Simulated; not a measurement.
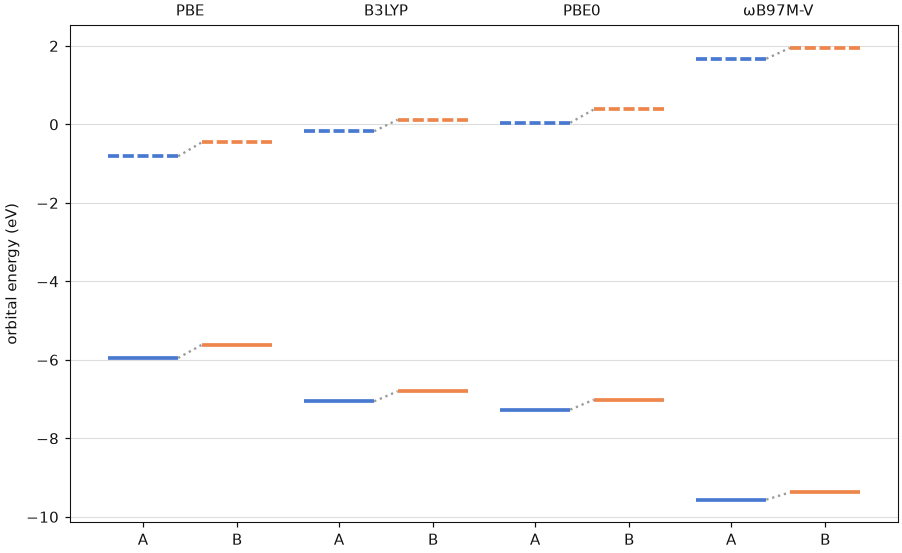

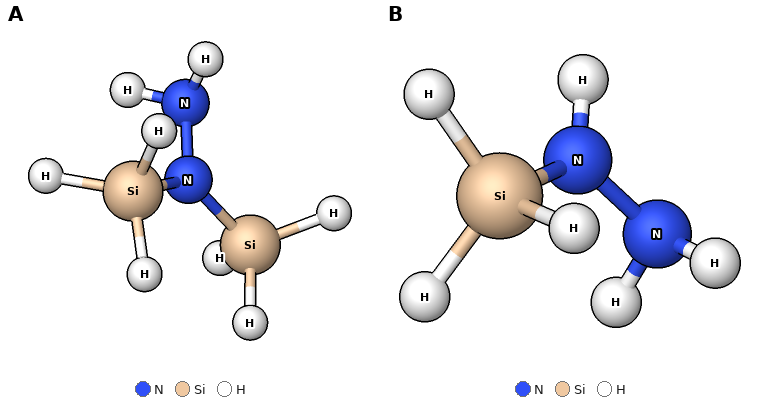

One change: A, Si₂N₂H₈ (SMILES NN([SiH3])[SiH3]), becomes B, SiN₂H₆ (SMILES NN[SiH3]). SiH₃ on N is replaced by H. HOMO (solid) and LUMO (dashed) computed in def2-TZVPP at PBE0-D4/def2-TZVP geometries, both minima by their frequencies, gas phase. Empty levels above zero depend strongly on the basis.

What does the change do to HOMO and LUMO?

PBE: the HOMO rises by 0.33 eV, the LUMO rises by 0.35 eV, and the separation goes from 5.14 to 5.16 eV. B3LYP: the HOMO rises by 0.26 eV, the LUMO rises by 0.29 eV, and the separation goes from 6.88 to 6.92 eV. PBE0: the HOMO rises by 0.25 eV, the LUMO rises by 0.34 eV, and the separation goes from 7.31 to 7.40 eV. ωB97M-V: the HOMO rises by 0.18 eV, the LUMO rises by 0.28 eV, and the separation goes from 11.24 to 11.33 eV.

Do the functionals agree on the effect?

They agree on the direction for both levels; the HOMO shift lies between 0.18 and 0.33 eV and the LUMO shift between 0.28 and 0.35 eV, while the separations themselves differ by up to 6.2 eV between functionals.
